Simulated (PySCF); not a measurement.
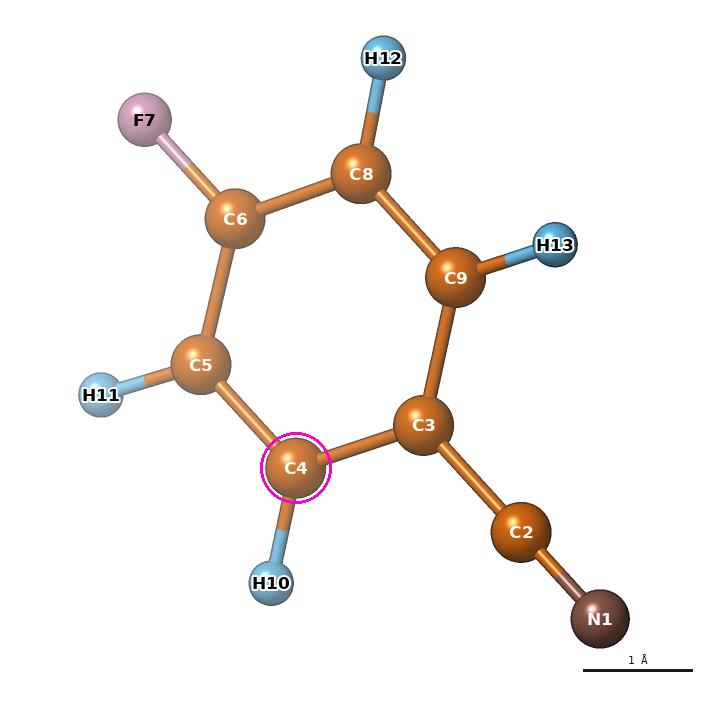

Orthographic view. Atoms fade into the background with distance from the viewer. The computed structure is the end point of a PBE0-D3(BJ)/def2-SVP optimisation. No frequency run is at hand to confirm it as a minimum.

Q: Name the neighbours of the circled atom.

A: The circled atom is C4; it is bonded to C3, C5, H10.

Q: What is the shortest path along bonds from the circled atom to F7?

A: C4–C5–C6–F7, 3 bonds; through space the two are 3.60 Å apart.

Q: Which two atoms are farthest apart in space?

A: N1 and F7, 6.68 Å.

Cost: the PBE0-D3(BJ)/def2-SVP geometry optimisation behind this (13 atoms in its input) took 80 s of wall time on one thread (processor not recorded).
